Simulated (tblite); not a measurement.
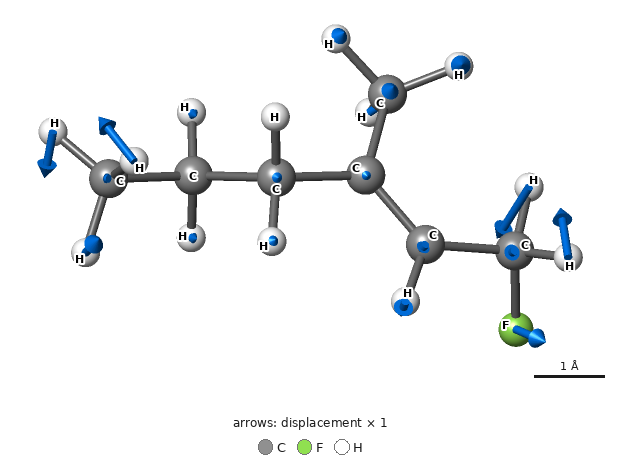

A relaxation of C₇H₁₃F. The starting structure is drawn; blue arrows show the displacements, at their true length. The two geometries are superimposed by the best rigid fit.

The picture is a ball-and-stick view, seen at a tilt.

Method: GFN2-xTB geometry optimisation, gas phase (tblite 0.8.0). 

> Atoms of which element are displaced furthest, and by how much?

Hydrogen: up to 1.15 Å, against 0.76 Å for fluorine.

> What did the optimiser do to the structure, and how much energy did it gain?

An H atom moves most after the best rigid fit: 1.15 Å. By element the largest moves are H 1.15 Å, F 0.76 Å, C 0.33 Å. Among the contacts that change: C–C 1.486 → 1.533 Å, C–H 1.133 → 1.090 Å, C–C 1.457 → 1.495 Å, C–F 1.393 → 1.374 Å. Bond angles that change, for instance: C–C–H 106.2° → 111.9°, F–C–H 112.0° → 106.6°, C–C–H 105.8° → 111.1°. Groups turn about C–C by about 60°, C–C by about 45°. Over 148 geometry steps the energy falls by 0.610 eV.

Time and hardware: the GFN2-xTB geometry optimisation behind this (21 atoms in its input) took 1 s of wall time on one thread of Arm Neoverse V1, with a peak memory of 0.18 GiB. The host was shared with other jobs, which can slow a run.
